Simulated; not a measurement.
C4H15AlSi: geometry relaxation (part 1 of 2)

- system: C4H15AlSi
- method: RHF/6-31G*

The input holds or restrains some coordinates. It belongs to a series of runs on one base structure; here: pulled along the bonds that form and break, towards end B. Figures and captions count atoms from 1; the log counts them from 0 in places.

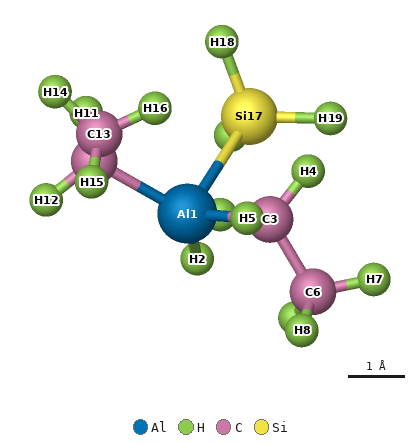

*The input geometry (ball-and-stick view, seen at an oblique angle; atoms are numbered from 1 in the order of the input). Sticks mark near contacts.*

Bond lengths as drawn: Al–C 1.97 Å, Al–H 1.91 Å, Al–Si 2.62 Å, C–C 1.52 Å, C–H 1.11 Å and H–Si 1.46 Å.

### The input
```yaml
crystal:
  periodic: [false, false, false]
  atoms:
    - { symbol: Al, position_ang: [0.0, 0.0, 0.0] }
    - { symbol: H, position_ang: [0.0, 0.0, 1.91] }
    - { symbol: C, position_ang: [1.706, 0.0, -0.985] }
    - { symbol: H, position_ang: [2.0356, -1.0462, -1.1552] }
    - { symbol: H, position_ang: [1.5695, 0.508, -1.9624] }
    - { symbol: C, position_ang: [2.7598, 0.7369, -0.1745] }
    - { symbol: H, position_ang: [3.6837, 0.1238, -0.1234] }
    - { symbol: H, position_ang: [2.9879, 1.7088, -0.6598] }
    - { symbol: H, position_ang: [2.3786, 0.9171, 0.8522] }
    - { symbol: C, position_ang: [-1.706, 0.0, -0.985] }
    - { symbol: H, position_ang: [-2.2662, -0.9305, -0.7558] }
    - { symbol: H, position_ang: [-2.3102, 0.8797, -0.6796] }
    - { symbol: C, position_ang: [-1.4298, 0.0696, -2.4781] }
    - { symbol: H, position_ang: [-2.3466, -0.2101, -3.0379] }
    - { symbol: H, position_ang: [-1.1306, 1.1028, -2.7518] }
    - { symbol: H, position_ang: [-0.6104, -0.6331, -2.7365] }
    - { symbol: Si, position_ang: [0.1095, -2.4839, 0.8261] }
    - { symbol: H, position_ang: [-0.6805, -3.3291, -0.0645] }
    - { symbol: H, position_ang: [1.4971, -2.9379, 0.8228] }
    - { symbol: H, position_ang: [-0.427, -2.571, 2.1812] }
    - { symbol: H, position_ang: [0.0428, -0.9718, 1.9763] }
basis:
  gaussian: { orbitals: "6-31G*" }
hamiltonian:
  xc: hf
relax:
  f_tol: 0.15
  max_steps: 25
  restrain:
    - { distance: [0, 16], at: 2.32, k: 30.0 }
    - { distance: [20, 1], at: 0.66, k: 30.0 }
    - { distance: [0, 1], at: 2.76, k: 30.0 }
    - { distance: [20, 16], at: 2.66, k: 30.0 }
output:
  orbitals: {}
```

Machine: 2 threads of Intel Xeon @ 2.50GHz (Skylake/Cascade Lake), 189 GiB of memory available, shared host.

Launched with:
```bash
dft run input.yaml --threads 2 --pin off --max-ram 3072MiB --backend cpu --events-out ev --progress --plain --runs-dir out
```

### Output
```
The last accepted step is kept in [file] (removed where the run ends without a failure and the disk answers)
Engine: dft, x86_64-unknown-linux-gnu
Functional definition: HF
  exchange = exact_x
  correlation = 0
1518 factors; integrals over basis functions are off by at most 6.9e-4 eV
mean field evaluation 1: about -18794.5502 eV, gradient 3.5e1 eV
mean field evaluation 2: about -18794.6594 eV, gradient 3.5e1 eV
mean field evaluation 4: about -18798.4688 eV, gradient 4.0e0 eV
mean field evaluation 8: about -18798.5362 eV, gradient 2.1e-1 eV
mean field -18798.53670055 eV, -690.8334816392 hartree, gradient 9.4e-6 eV, S^2 0.000000; 0 other end points of the search recorded, 0 dependent functions left out
the calculation of the forces begins
reference -18798.53670055 eV, -690.8334816392 hartree; 33, 33 occupied and 95, 95 virtual orbitals, 1518 factors
relax step   1: F+E_penalty+E_count = -18798.53670055 eV  Δ(F+E_penalty+E_count) = +0.000e0 eV  max|allowed force component| = 3.500e0 eV/Å  E_restraint = 22.31639424 eV  max|allowed force component, restraints' pulls added| = 3.103e1 eV/Å  Δτ_max = 0.0000 Å  (36 SCF iters, accepted)
  distance Al 0 - Si 16 = 2.6200 Å
  distance H 20 - H 1 = 0.9750 Å
  distance Al 0 - H 1 = 1.9100 Å
  distance H 20 - Si 16 = 1.9010 Å
these checks for a lower state are left out or cut short: starts, cluster_reference, orbital_swaps, neighbouring_geometries, increment
1518 factors; integrals over basis functions are off by at most 7.2e-4 eV
mean field evaluation 16: about -18799.8650 eV, gradient 3.1e-1 eV
mean field -18799.86521238 eV, -690.8823035487 hartree, gradient 1.3e-5 eV, S^2 0.000000; 0 other end points of the search recorded, 0 dependent functions left out
[... from here on the field's lines of each further geometry are left out, up to the last ...]
relax step   2: F+E_penalty+E_count = -18799.86521238 eV  Δ(F+E_penalty+E_count) = -1.329e0 eV  max|allowed force component| = 3.624e0 eV/Å  E_restraint = 8.82724747 eV  max|allowed force component, restraints' pulls added| = 1.678e1 eV/Å  Δτ_max = 0.1949 Å  (37 SCF iters, accepted)
relax step   3: F+E_penalty+E_count = -18800.48090145 eV  Δ(F+E_penalty+E_count) = -6.157e-1 eV  max|allowed force component| = 3.675e0 eV/Å  E_restraint = 2.04018685 eV  max|allowed force component, restraints' pulls added| = 8.149e0 eV/Å  Δτ_max = 0.1948 Å  (31 SCF iters, accepted)
relax step   4: F+E_penalty+E_count = -18801.21305962 eV  Δ(F+E_penalty+E_count) = -7.322e-1 eV  max|allowed force component| = 3.451e0 eV/Å  E_restraint = 0.03655527 eV  max|allowed force component, restraints' pulls added| = 3.431e0 eV/Å  Δτ_max = 0.1915 Å  (29 SCF iters, accepted)
relax step   5: F+E_penalty+E_count = -18801.60934244 eV  Δ(F+E_penalty+E_count) = -3.963e-1 eV  max|allowed force component| = 1.688e0 eV/Å  E_restraint = 0.08412723 eV  max|allowed force component, restraints' pulls added| = 1.390e0 eV/Å  Δτ_max = 0.1964 Å  (29 SCF iters, accepted)
relax step   6: F+E_penalty+E_count = -18801.73799770 eV  Δ(F+E_penalty+E_count) = -1.287e-1 eV  max|allowed force component| = 1.465e0 eV/Å  E_restraint = 0.11613922 eV  max|allowed force component, restraints' pulls added| = 2.169e0 eV/Å  Δτ_max = 0.1953 Å  (30 SCF iters, accepted)
relax step   7: F+E_penalty+E_count = -18801.83142790 eV  Δ(F+E_penalty+E_count) = -9.343e-2 eV  max|allowed force component| = 1.478e0 eV/Å  E_restraint = 0.08598056 eV  max|allowed force component, restraints' pulls added| = 1.053e0 eV/Å  Δτ_max = 0.2000 Å  (28 SCF iters, accepted)
relax step   8: F+E_penalty+E_count = -18801.88833520 eV  Δ(F+E_penalty+E_count) = -5.691e-2 eV  max|allowed force component| = 1.474e0 eV/Å  E_restraint = 0.07310296 eV  max|allowed force component, restraints' pulls added| = 5.535e-1 eV/Å  Δτ_max = 0.2000 Å  (28 SCF iters, accepted)
relax step   9: F+E_penalty+E_count = -18801.94362581 eV  Δ(F+E_penalty+E_count) = -5.529e-2 eV  max|allowed force component| = 1.498e0 eV/Å  E_restraint = 0.06038571 eV  max|allowed force component, restraints' pulls added| = 1.751e-1 eV/Å  Δτ_max = 0.1982 Å  (28 SCF iters, accepted)
relax step  10: F+E_penalty+E_count = -18801.93058901 eV  Δ(F+E_penalty+E_count) = +1.304e-2 eV  max|allowed force component| = 1.463e0 eV/Å  E_restraint = 0.05611090 eV  max|allowed force component, restraints' pulls added| = 1.148e0 eV/Å  Δτ_max = 0.1974 Å  (28 SCF iters, rejected (line search))
relax step  11: F+E_penalty+E_count = -18801.97616091 eV  Δ(F+E_penalty+E_count) = -3.254e-2 eV  max|allowed force component| = 1.449e0 eV/Å  E_restraint = 0.05679278 eV  max|allowed force component, restraints' pulls added| = 9.293e-2 eV/Å  Δτ_max = 0.0957 Å  (29 SCF iters, accepted)
relax step  12: F+E_penalty+E_count = -18802.00403648 eV  Δ(F+E_penalty+E_count) = -2.788e-2 eV  max|allowed force component| = 1.473e0 eV/Å  E_restraint = 0.05889133 eV  max|allowed force component, restraints' pulls added| = 1.871e-1 eV/Å  Δτ_max = 0.0952 Å  (29 SCF iters, accepted)
relax step  13: F+E_penalty+E_count = -18802.03674766 eV  Δ(F+E_penalty+E_count) = -3.271e-2 eV  max|allowed force component| = 1.372e0 eV/Å  E_restraint = 0.06223588 eV  max|allowed force component, restraints' pulls added| = 3.202e-1 eV/Å  Δτ_max = 0.1469 Å  (28 SCF iters, accepted)
relax step  14: F+E_penalty+E_count = -18802.07376214 eV  Δ(F+E_penalty+E_count) = -3.701e-2 eV  max|allowed force component| = 1.373e0 eV/Å  E_restraint = 0.05752385 eV  max|allowed force component, restraints' pulls added| = 7.590e-2 eV/Å  Δτ_max = 0.2000 Å  (28 SCF iters, accepted)
relax step  15: F+E_penalty+E_count = -18802.08457787 eV  Δ(F+E_penalty+E_count) = -1.082e-2 eV  max|allowed force component| = 1.432e0 eV/Å  E_restraint = 0.07121044 eV  max|allowed force component, restraints' pulls added| = 6.813e-1 eV/Å  Δτ_max = 0.1950 Å  (28 SCF iters, rejected (line search))
relax step  16: F+E_penalty+E_count = -18802.08518745 eV  Δ(F+E_penalty+E_count) = -1.143e-2 eV  max|allowed force component| = 1.422e0 eV/Å  E_restraint = 0.05900417 eV  max|allowed force component, restraints' pulls added| = 1.247e-1 eV/Å  Δτ_max = 0.0947 Å  (29 SCF iters, accepted)
relax step  17: F+E_penalty+E_count = -18802.08998611 eV  Δ(F+E_penalty+E_count) = -4.799e-3 eV  max|allowed force component| = 1.344e0 eV/Å  E_restraint = 0.06022768 eV  max|allowed force component, restraints' pulls added| = 1.595e-1 eV/Å  Δτ_max = 0.0991 Å  (29 SCF iters, accepted)
the calculation of the forces begins
reference -18802.09733763 eV, -690.9643326387 hartree; 33, 33 occupied and 95, 95 virtual orbitals, 1518 factors
relax step  18: F+E_penalty+E_count = -18802.09733763 eV  Δ(F+E_penalty+E_count) = -7.352e-3 eV  max|allowed force component| = 1.307e0 eV/Å  E_restraint = 0.05909631 eV  max|allowed force component, restraints' pulls added| = 8.163e-2 eV/Å  Δτ_max = 0.1500 Å  (29 SCF iters, accepted)
```

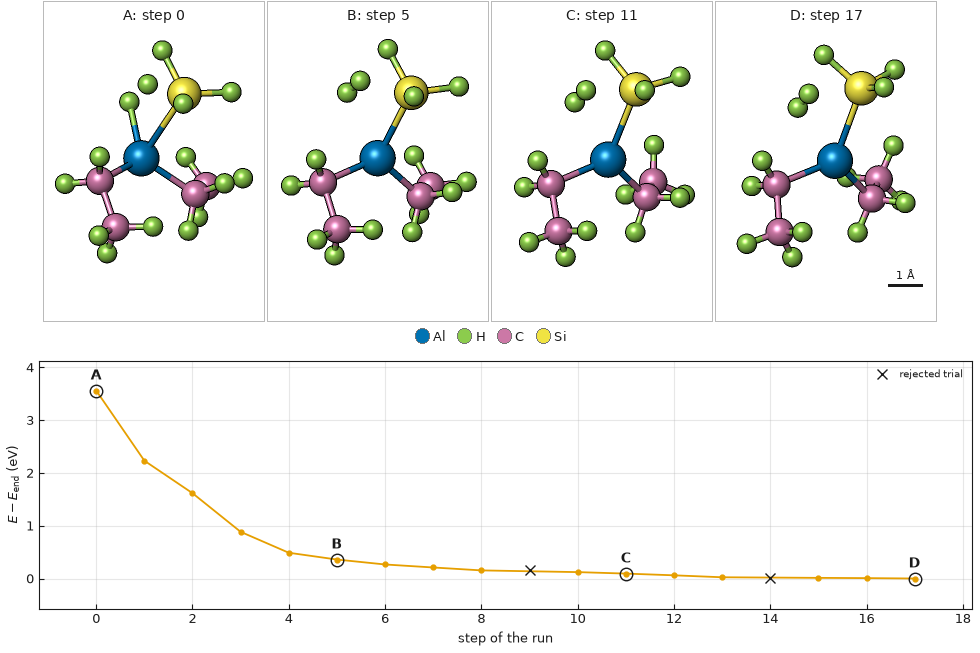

*Frames of the restrained relaxation (ball-and-stick view, seen at a tilt) above the curves, on which the letters mark them (the first geometry is step 0 here and step 1 in the log).*

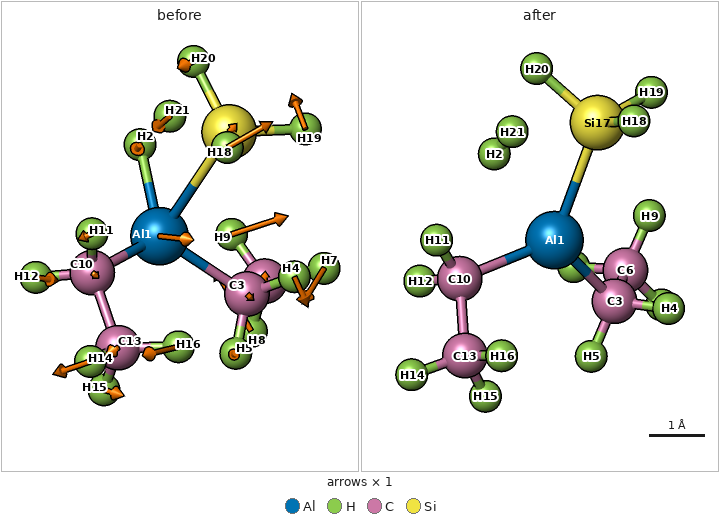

*Before (left) and after (right) the restrained relaxation, at one scale (ball-and-stick view, seen at a tilt). The orange arrows give the displacements, at true length.*

H8 moves most after the best rigid fit: 1.36 Å. By element the largest moves are H 1.36 Å, Al 0.97 Å, C 0.35 Å, Si 0.24 Å. Distances before and after: Al1–H2 1.910 → 2.765 Å, H2–H21 0.975 → 0.703 Å, Al1–Si17 2.620 → 2.364 Å, Si17–H18 1.460 → 1.486 Å. New bonds form: H2–H21 (0.97 → 0.70 Å). Among the angles that change: C3–Al1–Si17 97.0° → 119.5°, C10–Al1–Si17 101.2° → 120.4°, Al1–C3–C6 109.5° → 116.2°. The energy falls by 3.561 eV in 17 geometry steps. The largest force component goes from 3.5 to 1.3 eV/Å. The line search rejected the trial steps at points 9, 14 (counted from 0) and went back. (Atoms are counted from 1 in the order of the input.)

```
  distance Al 0 - Si 16 = 2.3637 Å
  distance H 20 - H 1 = 0.7033 Å
  distance Al 0 - H 1 = 2.7650 Å
  distance H 20 - Si 16 = 2.6711 Å
1518 factors; integrals over basis functions are off by at most 7.8e-4 eV
mean field -18802.09733763 eV, -690.9643326387 hartree, gradient 1.4e-5 eV, S^2 0.000000; 1 other end points of the search recorded, 0 dependent functions left out
the calculation of the forces begins
reference -18802.09733763 eV, -690.9643326387 hartree; 33, 33 occupied and 95, 95 virtual orbitals, 1518 factors
Total energy: -18802.09733763 eV, -690.9643326387 hartree
Atom 0 at     0.129793    -0.809630    -0.511128 Å, force    -0.073179     0.972601    -0.885502 eV/Å
Atom 1 at     0.152047     0.412855     1.968899 Å, force     0.069530     1.275358    -0.014940 eV/Å
Atom 2 at     1.847837    -0.000924    -1.110164 Å, force     0.044529     0.019692     0.047627 eV/Å
Atom 3 at     2.419175    -0.782812    -1.615538 Å, force     0.008040     0.012016    -0.007669 eV/Å
Atom 4 at     1.656438     0.754703    -1.870649 Å, force     0.000220     0.007968    -0.005189 eV/Å
Atom 5 at     2.735809     0.610308    -0.004924 Å, force    -0.035208    -0.044634    -0.034252 eV/Å
Atom 6 at     3.680742     0.968596    -0.402196 Å, force     0.030665     0.004411    -0.008179 eV/Å
Atom 7 at     2.252593     1.458006     0.473757 Å, force    -0.006768     0.003766     0.008225 eV/Å
Atom 8 at     2.967760    -0.112017     0.773911 Å, force    -0.001200     0.014108    -0.021908 eV/Å
Atom 9 at    -1.606104    -0.046847    -1.133653 Å, force     0.042925    -0.016908     0.015492 eV/Å
Atom 10 at    -2.434281    -0.657620    -0.777854 Å, force    -0.014370     0.000964     0.001790 eV/Å
Atom 11 at    -1.746134     0.928914    -0.663216 Å, force     0.005576    -0.006652     0.001068 eV/Å
Atom 12 at    -1.720771     0.125649    -2.661069 Å, force    -0.007562     0.012576     0.007677 eV/Å
Atom 13 at    -2.670952     0.568691    -2.946961 Å, force    -0.008120     0.004965    -0.004674 eV/Å
Atom 14 at    -0.936598     0.767375    -3.052520 Å, force     0.004634     0.001850    -0.003147 eV/Å
Atom 15 at    -1.646971    -0.826219    -3.181300 Å, force     0.002712    -0.011865    -0.008046 eV/Å
Atom 16 at     0.164738    -2.701262     0.905845 Å, force     0.024825    -1.306637     0.611291 eV/Å
Atom 17 at    -0.033640    -3.994421     0.201122 Å, force     0.015379    -0.009660    -0.003688 eV/Å
Atom 18 at     1.444970    -2.818744     1.649258 Å, force     0.008635    -0.005544     0.016175 eV/Å
Atom 19 at    -0.902993    -2.626291     1.933892 Å, force    -0.028434     0.003650     0.022394 eV/Å
Atom 20 at     0.109741    -0.285212     2.043590 Å, force    -0.082829    -0.932025     0.265452 eV/Å
Dipole moment:    -0.008011     0.234016    -0.125597 e Å
```

### Trajectory as extended XYZ (Å, eV, eV/Å), 10 of the 18 frames kept, from step=1 to step=18
```
21
Properties=species:S:1:pos:R:3:forces:R:3 step=1 energy=-18798.53670
Al    0.0000    0.0000    0.0000   -0.0383  -3.2603  -0.0313
H     0.0000    0.0000    1.9100    0.1430  -0.6422   1.0021
C     1.7060    0.0000   -0.9850   -0.0319   0.3564  -0.6072
H     2.0356   -1.0462   -1.1552   -0.5817   0.8805  -0.1013
H     1.5695    0.5080   -1.9624    0.1460  -0.6695   0.5431
C     2.7598    0.7369   -0.1745    1.0089   0.3427   0.3276
H     3.6837    0.1238   -0.1234   -0.4992   0.8618   0.2250
H     2.9879    1.7088   -0.6598    0.0489  -0.6461   0.7389
H     2.3786    0.9171    0.8522    1.0283   0.1279  -0.5661
C    -1.7060    0.0000   -0.9850   -1.3910   0.8450   1.3299
H    -2.2662   -0.9305   -0.7558    0.3307   0.9098   0.0332
H    -2.3102    0.8797   -0.6796   -0.0991  -0.8499  -0.3439
C    -1.4298    0.0696   -2.4781    0.2460   0.0030  -0.5872
H    -2.3466   -0.2101   -3.0379    0.8447   0.2836   0.1690
H    -1.1306    1.1028   -2.7518   -0.1496  -0.9116  -0.1121
H    -0.6104   -0.6331   -2.7365   -0.7209   0.6018  -0.2567
Si    0.1095   -2.4839    0.8261    0.1235  -0.0198  -1.4394
H    -0.6805   -3.3291   -0.0645   -0.3231  -0.5277  -0.0525
H     1.4971   -2.9379    0.8228    0.4309  -0.4598   0.2723
H    -0.4270   -2.5710    2.1812   -0.1838  -0.7258   0.8691
H     0.0428   -0.9718    1.9763   -0.3324   3.5002  -1.4125
```

Run time: the run behind this (21 atoms in its input) took 3.8 min (wall time) on 2 threads of Intel Xeon at 2.5 GHz (Skylake/Cascade Lake). The machine was shared, so the time is rough. The program was a development build.
